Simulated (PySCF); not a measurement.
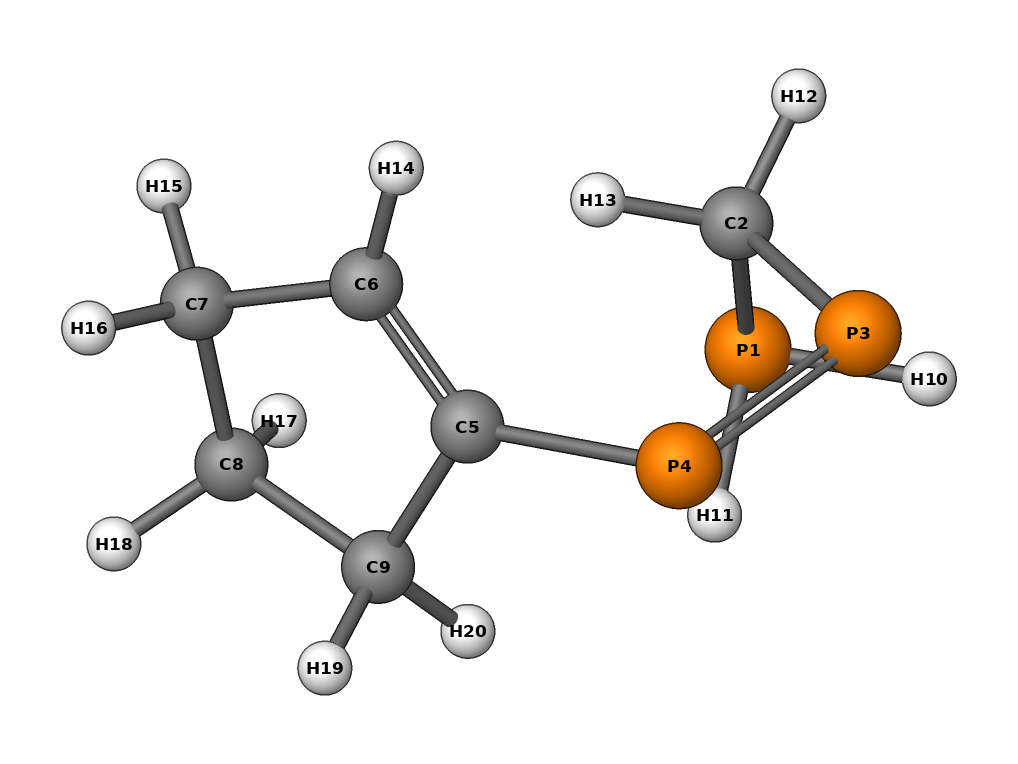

The questions are on isotropic NMR shieldings of the C atoms. The geometry was computed by an optimisation with GFN2-xTB. No frequency run is at hand to confirm it as a minimum. Level of theory: GIAO PBE0/pcSseg-1 NMR shielding, non-relativistic, gas phase (PySCF 2.14.0).

Which C atom is the most shielded (lowest chemical shift)?

Answer. C2 (161.5 ppm).

Which C atom is the least shielded (highest chemical shift)?

Answer. C5 (30.2 ppm).

How wide is the range of C shifts?

Answer. 131.3 ppm.

List the isotropic NMR shieldings of the C atoms.

| atom | σ (ppm) |
| --- | --- |
| C2 | 161.5 |
| C5 | 30.2 |
| C6 | 43.2 |
| C7 | 148.2 |
| C8 | 160.4 |
| C9 | 144.7 |

The geometry is semi-empirical. Around P such bond lengths and angles can be off by a tenth of an ångström or more and by several degrees, and values that hang on the shape move with them.

The PBE0/pcSseg-1 NMR shielding run behind this (20 atoms in its input) took 2.4 min of wall time on one thread (processor not recorded).
